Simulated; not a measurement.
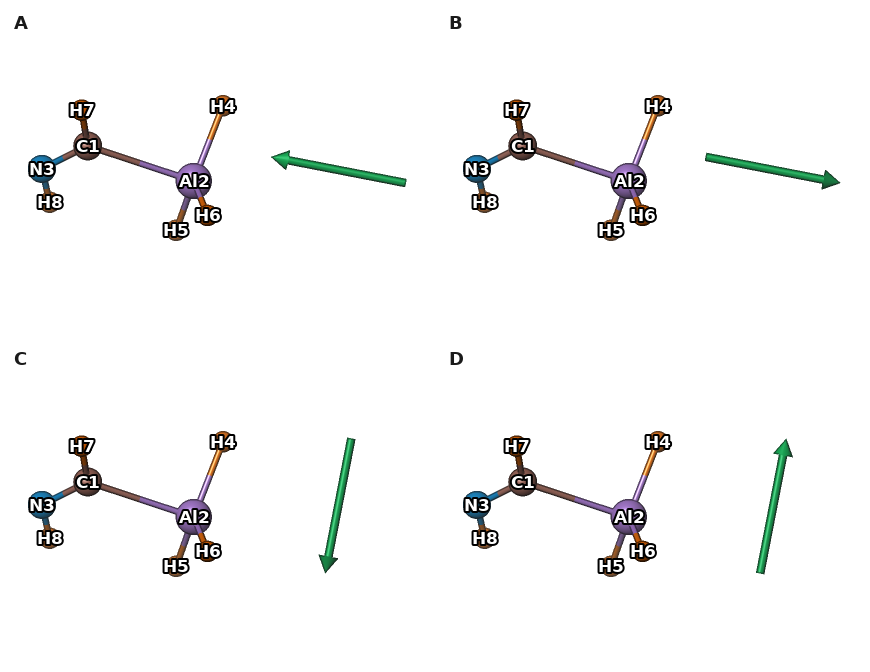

The same molecule four times, each with an arrow. Charge 0, doublet. The computed structure is the end point of a PBE0-D4/def2-TZVP optimisation. No frequency run is at hand to confirm it as a minimum. Level of theory: UKS PBE0-D4/def2-TZVP.

Which arrow points along the dipole moment, from the negative to the positive end?

A. The dipole moment is 2.57 D; it points from the side of H4, H6 to the side of N3 (the outermost atoms at the two ends).

Run time: a run of the PBE0-D4/def2-TZVP calculation behind this (8 atoms in its input) took 65 s on 2 threads of AMD EPYC 7571. The host was shared, so the time is rough. The program was a development build.
